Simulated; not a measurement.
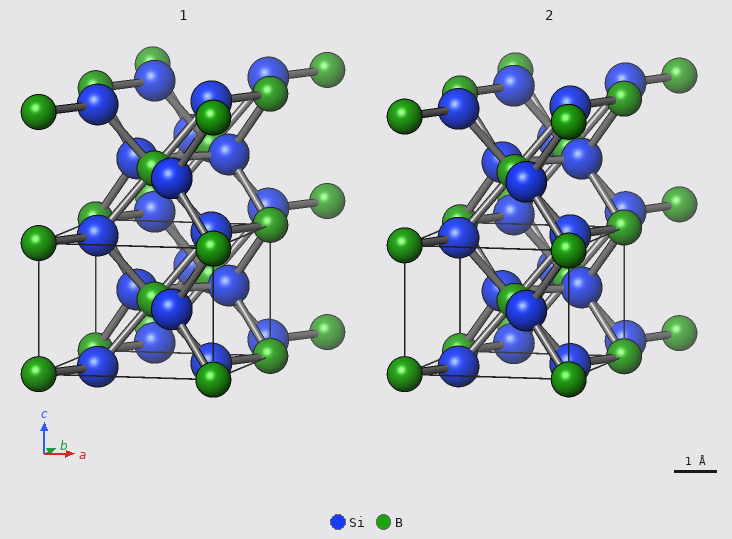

Two geometries of crystalline Si2B (built on the marcasite_58 type) (coarse preliminary run), drawn at one scale. One is the start of a relaxation, the other its converged end. Style: ball-and-stick. Shown: the cell of the calculation, repeated 1 × 2 × 2 with one cell outlined, slightly off an axis.

Method: DFT PBE, scalar-relativistic, plane waves, PAW. Set-up: plane-wave cutoff 420 eV; k-point mesh 4 × 4 × 6; occupations gaussian; smearing width 0.1 eV; no spin polarisation; cell and atoms relaxed; force threshold 0.04 eV/Å; at most 70 steps.

**Which geometry has the lower energy?**

Structure 1 is the relaxed one. Case: marcasite type (Pnnm, No. 58). The energy falls by 222 meV per atom in 5 accepted moves (6 points after the start). Largest force component: 3.3 eV/Å at the start, 0.0098 eV/Å at the end. Pressure: 24.27 GPa at the start and 0.14 GPa at the end. The SCF was repeated once at an unchanged geometry on a basis and grid sized afresh for the cell, which shifted the energy by 1.4 meV per atom at most. The largest moves relative to the cell, 0.11 Å, are those of Si atoms. B stays in place. The volume changes by +11.6 %, with a 4.144 → 4.412 Å (+6.5 %), b 5.058 → 5.209 Å (+3.0 %), c 3.158 → 3.214 Å (+1.8 %). Near-neighbour distances that change, for instance: Si–Si 2.065 → 2.385 Å, B–Si 2.100 → 2.149 Å, B–Si 2.088 → 2.133 Å. Bond angles that change, for instance: Si–Si–B 103.0° → 99.2°, B–Si–B 120.2° → 123.6°. The space group stays Pnnm (No. 58).

Limits of the set-up: the k-point mesh may be coarse for a cell with partly filled bands.

The PBE cell relaxation behind this (6 atoms in its input) needed 22 s (wall time) on one thread of Arm Neoverse V1, with a peak memory of 0.33 GiB. Command: `dft run input.yaml --threads 1 --pin off --max-ram 2560MiB --backend cpu --events-out ev --progress --plain --runs-dir out`. The host was shared with other jobs. The program was a development build.
